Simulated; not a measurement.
Structure (in its standard cell), the input geometry of an electronic-structure calculation (not necessarily at equilibrium):

```yaml
crystal:
  lattice:
    - [3.68883, 0.00000, 0.00000]
    - [0.00000, 3.68883, 0.00000]
    - [0.00000, 0.00000, 3.68883]
  atoms:
    - { symbol: Nd, position: [0.00000, 0.00000, 0.00000] }
    - { symbol: Ag, position: [0.50000, 0.50000, 0.50000] }
```

Q: Predict the [210] zone-axis pattern (100 kV, kinematic, B = 0.5 Å²).

A: The spots form a rectangular net whose two shortest vectors correspond to d = 3.69 Å and 1.65 Å, 90.0° apart. They are 0 0 1 and 1 -2 0 (weak). The pattern has symmetry 2mm. No reflection of this zone is absent.

Strongest reflections with d > 0.80 Å, one of each family (|F|² from tabulated Gaussian fits of the electron scattering factors, times a small damping for the curvature of the Ewald sphere):

| hkl | d (Å) | I (strongest = 100) |
| --- | --- | --- |
| 0 0 2 | 1.844 | 100 |
| 1 -2 1 | 1.506 | 65 |
| 1 -2 3 | 0.986 | 20 |
| 0 0 4 | 0.922 | 16 |
| 2 -4 0 | 0.825 | 11 |
| 0 0 1 | 3.689 | 8 |

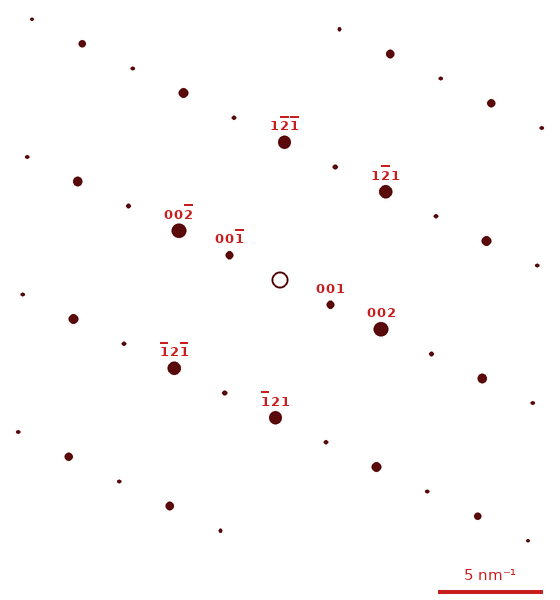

Calculated pattern, seen from the source side with [210] pointing towards the source.

Cost: the calculation behind this (2 atoms in its input, 2 SCF iterations) took 10 s (wall time) on 4 threads (processor not recorded). The program was a development build.
